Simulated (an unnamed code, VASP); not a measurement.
**CsH in two plane-wave programs**

One calculation is typed for both programs; each brings its own data sets. How far apart do they land? The cell is generated by rule, not measured, and may not be a known phase. The cell is taken from a series of VASP runs on this material, whose earlier steps may have relaxed, scaled or displaced it; both programs get it as it stands. Other levels of theory on this material are compared in a session of their own. Valence electrons are named where the data sets of a main pair hold unlike numbers.

Program: the unnamed code. Level of theory: plane waves, with VASP 6.6.1 beside it; single point at PBE, spin-orbit coupling. Results are calculated unless marked as measured.

The structure was built from a prototype and need not be the compound's stable phase.

## 1. The starting structure

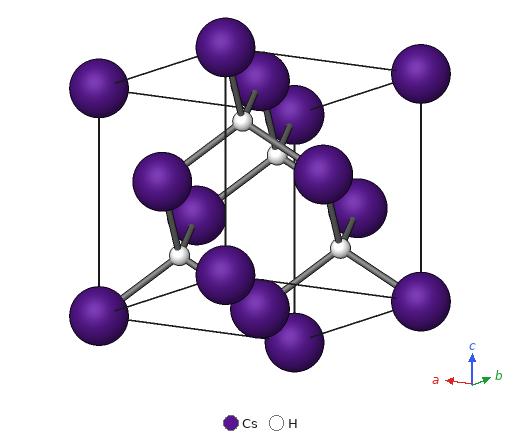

Start, viewed from a free direction; caesium purple, hydrogen white. This picture shows the conventional cell, with its axes. Bonds to atoms that aren't drawn are left out. Some periodic images of atoms are drawn too.

## 2. The unnamed code: single point, PBE, spin-orbit coupling

The unnamed code runs on its fully relativistic PAW (standard-fr) files.

With cell and atoms fixed, the geometry can't cause a difference; cores, projectors, grids and the points listed under the comparison can.

Contents of input.yaml:

```yaml
crystal:
  lattice:
    - [0.0, 3.33223, 3.33223]
    - [3.33223, 0.0, 3.33223]
    - [3.33223, 3.33223, 0.0]
  atoms:
    - { symbol: Cs, position: [0.0, 0.0, 0.0] }
    - { symbol: H, position: [0.25, 0.25, 0.25] }
hamiltonian:
  xc: pbe
  pseudopotentials: { kind: paw_fr }
magnetization:
  noncollinear: true
  spin_orbit: true
kpoints:
  mp_grid: { grid: [8, 8, 8] }
scf:
  occupations: { method: gaussian, width: 0.02 }
  n_extra_bands: 8
output:
  forces: true
  stress: true
  eigenvalues: true
```

The run is started by

```console
$ dft run input.yaml --threads 2 --pin off --max-ram 4608MiB --backend cpu --events-out ev --progress --plain --runs-dir out
```

Numbers of over 12 decimals in the logs are rounded to 6 here.

Output:

```text
scf.n_extra_bands = 8 over 10 filled bands (N_el = 10.0): the run solves 18 bands
Engine: dft, aarch64-unknown-linux-gnu
Pseudopotentials: kind: paw_fr
Pseudopotential: Cs, paw_fr, valence charge 9, recommended cutoff 420 eV (normal), Cs.paw#standard-fr
Pseudopotential: H, paw_fr, valence charge 1, recommended cutoff 420 eV (normal), H.paw#standard-fr
Functional definition: PBE
  parameter kappa = 0.804
  parameter beta = 0.066725
  exchange = pbe_x(kappa = kappa, mu = beta*pi^2/3)
  correlation = pbe_c(beta = beta)
non-collinear run that drives no moment, with spin-orbit: no starting moment large enough to seed its density (crystal.atoms[].spin), no starting occupations that ask for one, no magnetisation constraint and no magnetic field, so the semilocal B_xc is pinned to zero
Crystal: 2 atoms, lattice volume = 74.001 Å³
Basis set: ecut = 420 eV, 1459 PW (Γ), exchange–correlation on 64×64×64 points (8 copies of the dense FFT grid, shifted against one another)
Bands: 18, of which v1, the nominal top of the filled ones, is band 10 counted from 1 (9 counted from 0)
Symmetry: 24 space group operations + 24 with time reversal
Magnetic group: BNS 216.75 (UNI 1577), of the structure as read, at distance tolerance 4.2e-5 Å
k-points: 29 of 512 (time reversal used)
Projection manifold: j_resolved (fully-relativistic pseudo-atomic orbitals)
Non-local potential: Cs, projectors of the file, l = 0: 3, l = 1: 4, l = 2: 4, l = 3: 4
Non-local potential: H, projectors of the file, l = 0: 2, l = 1: 2
PAW form: soft (Blöchl's): semilocal exchange-correlation on the pseudo side does not see the compensation charge
PAW one-centre angular grid: Cs, 194 points (default); XC on 64 Gauss nodes
PAW one-centre angular grid: H, 110 points (default); XC on 64 Gauss nodes
Initial density: superposition of atomic densities (chi_scale 0.1, normalization cell, long waves kept (reshape's long-wave potential 0.00 eV rms))
Initial wavefunctions: pseudopotential atomic-orbital guess
Functional: x = pbe(κ = 0.804, μ = 0.219515), c = pbe(β = 0.066725)
SCF iter   1: F=—  HF=-5691.764534 eV  |F-HF|=—  |Δ(HF+E_count)|=         —  Δρ=4.06e-2  dr2=2.06e0  dr2_m=0.00e0 (ungated)  ethr=3.10e-3  |M|=0.00e0 ∫|m|=0.00e0 μB  |m|>n=0.0e0 m-floor=0.0e0 τ_xc=0.0e0  β_m=0.30  ⟨swp⟩=7.7  Hψ=3370  notcnv=0
preconditioner: auto → none  [insulator: Δε(μ)=4.115 eV  Ē_g=11.207 eV  σ=0.020 eV  W_gap=1.00  n_scr=14 (ndim 8)  ℏωp=12.2 eV  f_vac=0.000  D(μ)=0.00/eV (n_scr^D=0)  ε∞_Penn≈2.2]
SCF iter   2: F=—  HF=-5691.181799 eV  |F-HF|=—  |Δ(HF+E_count)|=   5.83e-1  Δρ=1.82e-2  dr2=5.06e-1  dr2_m=0.00e0 (ungated)  ethr=3.10e-3  |M|=0.00e0 ∫|m|=0.00e0 μB  |m|>n=0.0e0 m-floor=0.0e0 τ_xc=0.0e0  β_m=0.44  ⟨swp⟩=2.3  Hψ=975  notcnv=0  defer=88
SCF iter   3: F=—  HF=-5691.052234 eV  |F-HF|=—  |Δ(HF+E_count)|=   1.30e-1  Δρ=4.75e-3  dr2=1.17e-2  dr2_m=0.00e0 (ungated)  ethr=3.10e-3  |M|=0.00e0 ∫|m|=0.00e0 μB  |m|>n=0.0e0 m-floor=0.0e0 τ_xc=0.0e0  β_m=0.68  ⟨swp⟩=2.0  Hψ=958  notcnv=0  defer=88
SCF iter   4: F=—  HF=-5691.062604 eV  |F-HF|=—  |Δ(HF+E_count)|=   1.04e-2  Δρ=1.06e-3  dr2=2.08e-3  dr2_m=0.00e0 (ungated)  ethr=1.17e-4  |M|=0.00e0 ∫|m|=0.00e0 μB  |m|>n=0.0e0 m-floor=0.0e0 τ_xc=0.0e0  β_m=0.73  ⟨swp⟩=3.9  Hψ=1191  notcnv=0  defer=88
SCF iter   5: F=—  HF=-5691.062528 eV  |F-HF|=—  |Δ(HF+E_count)|=   7.58e-5  Δρ=7.06e-5  dr2=2.40e-6  dr2_m=0.00e0 (ungated)  ethr=2.08e-5  |M|=0.00e0 ∫|m|=0.00e0 μB  |m|>n=0.0e0 m-floor=0.0e0 τ_xc=0.0e0  β_m=0.73  ⟨swp⟩=2.1  Hψ=640  notcnv=0  defer=88
SCF iter   6: F=—  HF=-5691.062552 eV  |F-HF|=—  |Δ(HF+E_count)|=   2.36e-5  Δρ=1.60e-5  dr2=1.24e-7  dr2_m=0.00e0 (ungated)  ethr=1.00e-9  |M|=0.00e0 ∫|m|=0.00e0 μB  |m|>n=0.0e0 m-floor=0.0e0 τ_xc=0.0e0  β_m=0.79  ⟨swp⟩=12.3  Hψ=3623  notcnv=0
SCF iter   7: F=-5691.062552 eV  HF=-5691.062552 eV  |F-HF|=1.90e-8  |Δ(HF+E_count)|=   3.47e-7  Δρ=2.71e-6  dr2=4.61e-9  dr2_m=0.00e0 (ungated)  ethr=1.00e-9  |M|=0.00e0 ∫|m|=0.00e0 μB  |m|>n=0.0e0 m-floor=0.0e0 τ_xc=0.0e0  ⟨swp⟩=5.2  Hψ=2079  notcnv=0
SCF 1 converged in 7 iterations: F = -5691.062552 eV  dr2 = 4.61e-9
  greatest PAW one-centre occupation: 0.927 electrons in one spin orbital (limit 2), on the Cs atom at site 0 (counted from 0), in its partial waves of l = 0
SCF converged after 7 iterations
Magnetization: |M| = 0.0000 μB,  M = (+0.0000, +0.0000, +0.0000) μB
Absolute magnetization: 0.0000 μB (∫|m|)
  site 0: m = (+0.0000, +0.0000, +0.0000) μB, |m| = 0.0000 μB  (R = 1.19 Å)
  site 1: m = (+0.0000, +0.0000, +0.0000) μB, |m| = 0.0000 μB  (R = 1.19 Å)
Free energy (F): -5691.062552 eV
Harris-Foulkes:  -5691.062552 eV  (|F-HF|=1.90e-8)
Internal energy: -5691.062552 eV  (E = F + TS)
E sigma→0 (E₀):  -5691.062552 eV
Fermi energy:    3.659895 eV
--- Per-component energies (eV) ---
  E_band       = -67.274001
  E_kinetic    = 156.482864
  E_local      = -309.309900  (includes V_loc(G=0)·N_el)
  E_nonlocal   = 31.472765
  E_hartree    = 107.127743
  E_xc         = -183.753591
  E_vxc        = -138.625180  (∫ρ·V_xc dr)
  E_paw        = -5071.327079  (= ΣΔE_a)
  E_vpaw       = -21.549257  (= ΣTr[D̂ρ^β])
  E_aug_tail   = -0.001113  (compensation charges beyond the density's cutoff)
  E_ewald      = -421.754241
  E_smearing   = -0.000000  (= −TS)
  E_closure    = 0.000000  (closes the sum)
  Σ components = -5691.062552   (vs F -5691.062552, Δ=0.00e0)
--- Forces (eV/Å), atoms counted from 1 ---
  atom   1  Cs    -0.00000000     0.00000000     0.00000000
  atom   2  H     -0.00000000     0.00000000    -0.00000000
  max |Σ_I F_I| component: 9.89e-17 eV/Å
--- Stress (GPa, compression-positive) ---
        1.224969      -0.000000      -0.000000
       -0.000000       1.224969       0.000000
       -0.000000       0.000000       1.224969
  P = ⅓ Tr σ = 1.2250 GPa (12.250 kbar)
--- Band table (eV; the first three rows and the last of 29) ---
  k-point 0: bands = [... 6 lower, -4.8289, -4.8289, 1.0219, 1.0219, 6.6006, 6.6006, 7.4111, 7.4111, ... 4 higher]
  k-point 1: bands = [... 6 lower, -4.8408, -4.8408, 1.1962, 1.1962, 6.0340, 6.0340, 7.5165, 7.5216, ... 4 higher]
  k-point 2: bands = [... 6 lower, -4.8693, -4.8693, 1.5566, 1.5566, 5.6914, 5.6914, 7.5848, 7.5921, ... 4 higher]
  k-point 28: bands = [... 6 lower, -5.1488, -5.1145, 2.1844, 2.3188, 5.7594, 5.7635, 6.5834, 6.6955, ... 4 higher]
```

Elapsed: 8 s, on 2 threads of Arm Neoverse N1, shared host; peak memory 0.45 GiB.

The run ends at a pressure of 1.22 GPa.

## 3. VASP: single point, PBE, spin-orbit coupling

The same cell, functional, mesh and smearing now go to VASP, with its own data sets.

Lines of VASP's logs that name or quote its potential files are left out.

Contents of INCAR:

```
SYSTEM = CsH
PREC = Accurate
ENCUT = 400
EDIFF = 1E-08
NELM = 100
ISMEAR = 0
SIGMA = 0.02
LREAL = .FALSE.
ALGO = Normal
GGA = PE
LNONCOLLINEAR = .TRUE.
MAGMOM = 0 0 0 0 0 0
NBANDS = 22
GGA_COMPAT = .FALSE.
LASPH = .TRUE.
LSORBIT = .TRUE.
LORBIT = 11
LWAVE = .FALSE.
LCHARG = .FALSE.
KPAR = 4
```

Contents of POSCAR:

```
CsH
1.0
    0.0000000000      3.3322300000      3.3322300000
    3.3322300000      0.0000000000      3.3322300000
    3.3322300000      3.3322300000      0.0000000000
Cs H
1 1
Direct
    0.0000000000      0.0000000000      0.0000000000
    0.2500000000      0.2500000000      0.2500000000
```

Contents of KPOINTS:

```
Automatic mesh
0
Gamma
8 8 8
0 0 0
```

Contents of KPOINTS_OPT:

```
points round the band edges
26
Reciprocal
 -0.2500000000   0.5000000000   0.2500000000 1
  0.5000000000   0.5000000000   0.0000000000 1
 -0.2500000000   0.4957572730   0.2457572730 1
 -0.2500000000   0.5042427270   0.2542427270 1
 -0.2542427270   0.5000000000   0.2457572730 1
 -0.2457572730   0.5000000000   0.2542427270 1
 -0.2542427270   0.4957572730   0.2500000000 1
 -0.2457572730   0.5042427270   0.2500000000 1
 -0.2500000000   0.4840897737   0.2340897737 1
 -0.2500000000   0.5159102263   0.2659102263 1
 -0.2659102263   0.5000000000   0.2340897737 1
 -0.2340897737   0.5000000000   0.2659102263 1
 -0.2659102263   0.4840897737   0.2500000000 1
 -0.2340897737   0.5159102263   0.2500000000 1
  0.5000000000   0.4957572730  -0.0042427270 1
  0.5000000000   0.5042427270   0.0042427270 1
  0.4957572730   0.5000000000  -0.0042427270 1
  0.5042427270   0.5000000000   0.0042427270 1
  0.4957572730   0.4957572730  -0.0000000000 1
  0.5042427270   0.5042427270   0.0000000000 1
  0.5000000000   0.4840897737  -0.0159102263 1
  0.5000000000   0.5159102263   0.0159102263 1
  0.4840897737   0.5000000000  -0.0159102263 1
  0.5159102263   0.5000000000   0.0159102263 1
  0.4840897737   0.4840897737  -0.0000000000 1
  0.5159102263   0.5159102263   0.0000000000 1
```

Potentials, in the order of the species: Cs_sv and H (PBE family, release 64).

The run is started by

```console
$ mpirun -np 4 vasp_ncl
```

Output:

```text
[banner, memory and clock lines left out]
running    4 mpi-ranks, on    1 nodes
 distrk:  each k-point on    1 cores,    4 groups
 distr:  one band on    1 cores,    1 groups

 POSCAR found type information on POSCAR CsH
 POSCAR found :  2 types and       2 ions
 LDA part: xc-table for (Slater+PW92), standard interpolation
 POSCAR, INCAR and KPOINTS ok, starting setup
 FFT: planning ... GRIDC
 FFT: planning ... GRID_SOFT
 FFT: planning ... GRID
 WAVECAR not read
 entering main loop
       N       E                     dE             d eps       ncg     rms          rms(c)
DAV:   1     0.505187028719E+02    0.50519E+02   -0.32455E+03  1892   0.598E+02
DAV:   2    -0.136465031674E+00   -0.50655E+02   -0.48385E+02  2422   0.121E+02
DAV:   3    -0.551178620563E+01   -0.53753E+01   -0.53581E+01  2390   0.439E+01
DAV:   4    -0.557481119664E+01   -0.63025E-01   -0.63015E-01  2254   0.552E+00
DAV:   5    -0.557521285886E+01   -0.40166E-03   -0.40165E-03  2378   0.446E-01    0.416E+00
DAV:   6    -0.470810297728E+01    0.86711E+00   -0.66786E-01  2120   0.365E+00    0.183E+00
DAV:   7    -0.452903239192E+01    0.17907E+00   -0.11171E+00  2102   0.372E+00    0.931E-01
DAV:   8    -0.454920343569E+01   -0.20171E-01   -0.90906E-02  2084   0.122E+00    0.584E-01
DAV:   9    -0.456780475175E+01   -0.18601E-01   -0.21766E-02  2066   0.792E-01    0.406E-01
DAV:  10    -0.456213744411E+01    0.56673E-02   -0.11191E-02  2272   0.409E-01    0.988E-02
DAV:  11    -0.456273014467E+01   -0.59270E-03   -0.43054E-03  2130   0.252E-01    0.878E-02
DAV:  12    -0.456274648395E+01   -0.16339E-04   -0.37136E-04  2120   0.967E-02    0.279E-02
DAV:  13    -0.456271607985E+01    0.30404E-04   -0.10786E-04  2232   0.396E-02    0.736E-03
DAV:  14    -0.456271519539E+01    0.88446E-06   -0.13678E-05  2154   0.141E-02    0.158E-03
DAV:  15    -0.456271569562E+01   -0.50022E-06   -0.34585E-07  2180   0.332E-03    0.437E-04
DAV:  16    -0.456271582841E+01   -0.13279E-06   -0.74825E-08  2040   0.170E-03    0.138E-04
DAV:  17    -0.456271583693E+01   -0.85245E-08   -0.87795E-09  1876   0.507E-04
   1 F= -.45627158E+01 E0= -.45627158E+01  d E =-.606324E-15  mag=    -0.0000    -0.0000    -0.0000
 Start KPOINTS_OPT (optional k-point list driver)
k-point batch [1-26\26]
       N       E                     dE             ncg
DAV:   1    -0.107550902568E+04   -0.81934E+04     1144
DAV:   2    -0.229502235664E+04   -0.12195E+04     1632
DAV:   3    -0.241479631827E+04   -0.11977E+03     1420
DAV:   4    -0.241613324230E+04   -0.13369E+01     1700
DAV:   5    -0.241614201239E+04   -0.87701E-02     1340
DAV:   6    -0.241614209736E+04   -0.84970E-04     1730
DAV:   7    -0.241614209828E+04   -0.91996E-06     1350
DAV:   8    -0.241614209829E+04   -0.10338E-07     1610
DAV:   9    -0.241614209830E+04   -0.99135E-09     1164
```

Hardware: 4 MPI ranks of Intel Xeon 6975P-C (Granite Rapids), shared host.

OUTCAR, selected parts (step 3):

```text
ion  position               nearest neighbor table
   1  0.000  0.000  0.000-
   2  0.250  0.250  0.250-

  LATTYP: Found a face centered cubic cell.
 ALAT       =     6.6644600000

 Subroutine GETGRP returns: Found 24 space group operations
 (whereof 24 operations were pure point group operations)

The static configuration has the point symmetry T_d .

 Found     43 irreducible k-points:

   k-points           NKPTS =     43   k-points in BZ     NKDIM =     43   number of bands    NBANDS=     22

   dimension x,y,z NGX =    32 NGY =   32 NGZ =   32
   dimension x,y,z NGXF=    64 NGYF=   64 NGZF=   64

   ENCUT  =  400.0 eV  29.40 Ry    5.42 a.u.   7.68  7.68  7.68*2*pi/ulx,y,z

   NELECT =      10.0000    total number of electrons

 k-points in reciprocal lattice and weights: Automatic mesh
   0.00000000  0.00000000  0.00000000       0.002
   0.12500000  0.00000000  0.00000000       0.008
  -0.12500000  0.00000000  0.00000000       0.008
   0.25000000  0.00000000  0.00000000       0.008
  -0.25000000  0.00000000  0.00000000       0.008
   0.37500000  0.00000000  0.00000000       0.008
  -0.37500000  0.00000000  0.00000000       0.008
   0.50000000  0.00000000  0.00000000       0.008
   0.12500000  0.12500000  0.00000000       0.012
[...]
-0.37500000  0.50000000  0.12500000       0.023
  -0.25000000  0.50000000  0.25000000       0.012

 average (electrostatic) potential at core
       1 -51.1917       2 -33.2916

 E-fermi :  -0.3695

 k-point     1 :       0.0000    0.0000    0.0000
  band No.  band energies     occupation
    ...
      6      -7.6340      1.00000
      7      -7.6340      1.00000
      8      -7.6340      1.00000
      9      -1.7654      1.00000
     10      -1.7654      1.00000
     11       3.8890      0.00000
     12       3.8890      0.00000
     13       4.6156      0.00000
     14       4.6156      0.00000
     15       4.6156      0.00000
    ...

 k-point     2 :       0.1250    0.0000    0.0000
  band No.  band energies     occupation
    ...
      6      -7.7142      1.00000
      7      -7.6459      1.00000
      8      -7.6459      1.00000
      9      -1.5904      1.00000
     10      -1.5904      1.00000
     11       3.2771      0.00000
     12       3.2771      0.00000
     13       4.7243      0.00000
     14       4.7293      0.00000
     15       4.7704      0.00000
    ...

 k-point     3 :      -0.1250    0.0000    0.0000
  band No.  band energies     occupation
    ...
      6      -7.7142      1.00000
      7      -7.6459      1.00000
      8      -7.6459      1.00000
      9      -1.5904      1.00000
     10      -1.5904      1.00000
     11       3.2771      0.00000
     12       3.2771      0.00000
     13       4.7243      0.00000
     14       4.7293      0.00000
     15       4.7704      0.00000
    ...

  Total        0.5268472      0.5268472      0.5268472      0.0000000     -0.0000000     -0.0000000
  in kB       11.4067091     11.4067091     11.4067091      0.0000000     -0.0000000     -0.0000000
  external PRESSURE =      11.4067091 kB  Pullay stress =       0.0000000 kB

  energy-cutoff  :      400.00
  volume of cell :       74.00
      direct lattice vectors                 reciprocal lattice vectors
     0.000000000  3.332230000  3.332230000    -0.150049666  0.150049666  0.150049666
     3.332230000  0.000000000  3.332230000     0.150049666 -0.150049666  0.150049666
     3.332230000  3.332230000  0.000000000     0.150049666  0.150049666 -0.150049666

 POSITION                                       TOTAL-FORCE (eV/Angst)
 -----------------------------------------------------------------------------------
      0.00000      0.00000      0.00000        -0.000000     -0.000000     -0.000000
      1.66612      1.66612      1.66612         0.000000      0.000000      0.000000
 -----------------------------------------------------------------------------------
    total drift:                                0.000000      0.000000      0.000000

  FREE ENERGIE OF THE ION-ELECTRON SYSTEM (eV)
  ---------------------------------------------------
  free  energy   TOTEN  =        -4.5627158369 eV

  energy  without entropy=       -4.5627158369  energy(sigma->0) =       -4.56271584

 Spin-Orbit-Coupling matrix elements
 Ion:    1  E_soc:     -0.3278873
 Ion:    2  E_soc:     -0.0000000

 total charge
# of ion       s       p       d       tot
------------------------------------------
    1        1.852   4.686   0.048   6.586
    2        0.506   0.001   0.000   0.506
--------------------------------------------------
tot          2.358   4.686   0.048   7.092

 magnetization (x)
# of ion       s       p       d       tot
------------------------------------------
    1        0.000   0.000  -0.000   0.000
    2        0.000   0.000   0.000   0.000
--------------------------------------------------
tot          0.000   0.000  -0.000   0.000

 magnetization (y)
# of ion       s       p       d       tot
------------------------------------------
    1        0.000   0.000   0.000   0.000
    2        0.000   0.000   0.000   0.000
--------------------------------------------------
tot          0.000   0.000   0.000   0.000

 magnetization (z)
# of ion       s       p       d       tot
------------------------------------------
    1        0.000   0.000  -0.000   0.000
    2        0.000   0.000   0.000   0.000
--------------------------------------------------
tot          0.000   0.000  -0.000   0.000

[... 3 further parts left out ...]
```

The run ends at a pressure of 1.14 GPa.

## 4. Differences

Known differences besides the potentials themselves: spin-orbit coupling enters by fully relativistic files in the unnamed code and inside the spheres in VASP; the cutoff is 420 eV in the unnamed code and 400 eV in VASP. Total energies have different zeros and are not compared.

Compared:

```csv
quantity,unnamed code,VASP,difference
pressure (GPa),1.22,1.14,+0.08
gap as sampled (VASP's with further points off the mesh) (eV),2.682,2.676,+0.006
```

The unnamed code's pressure holds a Pulay correction of 0.02 GPa; VASP's holds none.

## 5. What the set-up changes

Further runs change the set-up of one program: the unnamed code's method, potentials or start, or VASP's data sets, cutoff or form of LDA. The table gives the unnamed code less VASP for each quantity, since a change that brings one quantity closer may part another.

```csv
run,pressure (GPa),gap as sampled (VASP's with further points off the mesh) (eV)
as above,0.084,0.0060
The unnamed code's all-electron LAPW method,0.083,0.0059
```

The further unnamed-code run took 29 s on 2 threads of Arm Neoverse N1, shared host.

## 6. Outcome

```json
{
  "difference in gap as sampled (VASP's with further points off the mesh) (single point, PBE, spin-orbit coupling)": "0.0060 eV"
}
```

The difference in gap as sampled (VASP's with further points off the mesh) is 0.0060 eV (single point, PBE, spin-orbit coupling), within the 0.08 eV picked in this series as the mark of a large difference. For single point, PBE, spin-orbit coupling, no further run moves any of the tabulated differences by more than a quarter of its size. 7 further runs of this series are not shown here. Such differences can come from data sets, numerical settings and the points named under the comparisons, not from the functional's error against experiment.

[Lines on the potential files, build, host, timing and source positions are cut from VASP's logs without a mark.]

[Logs are printed without paths, hosts, clocks, repeated set-up lines and the standing remarks that a program may print on its own settings, such as how far it seeks lower states.]

[Hosts, paths, dates, database ids (printed as entryN), source tags and the programs' standing remarks are cut or masked in the printed files.]
